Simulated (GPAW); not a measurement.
# Across a slab of NiSi

NiSi in the orthorhombic space group Pnma, a = 5.168 Å, b = 3.382 Å and c = 5.644 Å. An unrelaxed 11.3 Å thick slab with its faces normal to [001] was run with PBE in GPAW. The curves are averages over planes parallel to the faces: above, the electron density less that of free spherical atoms; below, what this does to the electrostatic potential. The atoms lie between 6.0 and 16.3 Å, with vacuum on both sides. The run is spin-polarised and started ferromagnetic.

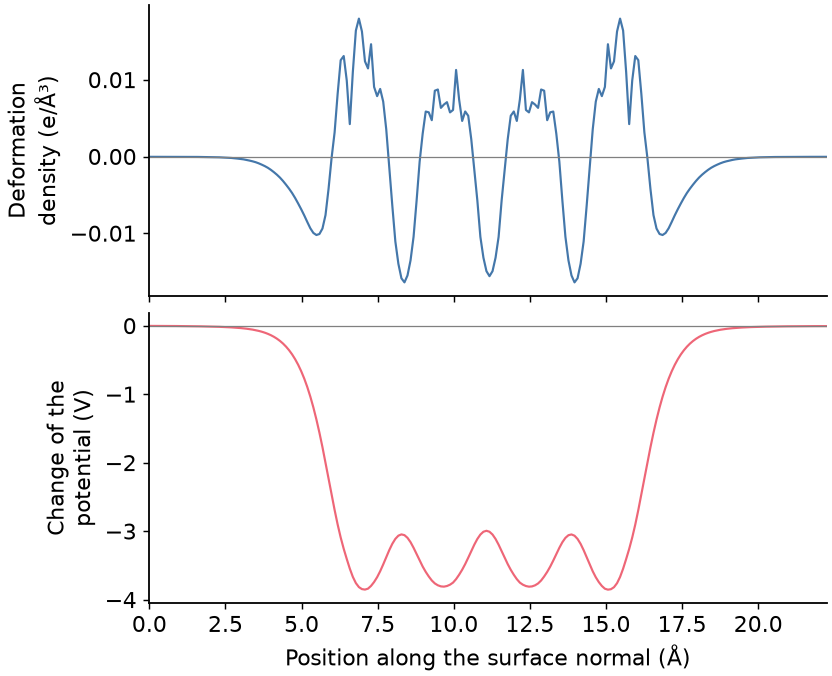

Averaged over the slab the potential changes by −3.43 V. Superposed free atoms alone have a mean inner potential of 23.42 V, so the slab comes to 19.99 V. Free atoms have wide outer clouds; in the solid these are drawn in, which lowers the mean potential. An electron wave that passes through is shifted in phase by this potential, which is how electron holography measures it.

Values given without a source come from calculations.

Measured cost of the runs behind these results (GPAW, PBE, spin-polarised, SiNi, cutoff 450 eV), all on 8 MPI ranks of Arm Neoverse N1, shared host:

| run | atoms | k-mesh | wall time |
| --- | --- | --- | --- |
| SCF and density | 8 | 7×5×4 | 1.9 min |
| slab of the crystal | – | 5×3×1 | 3.8 min |
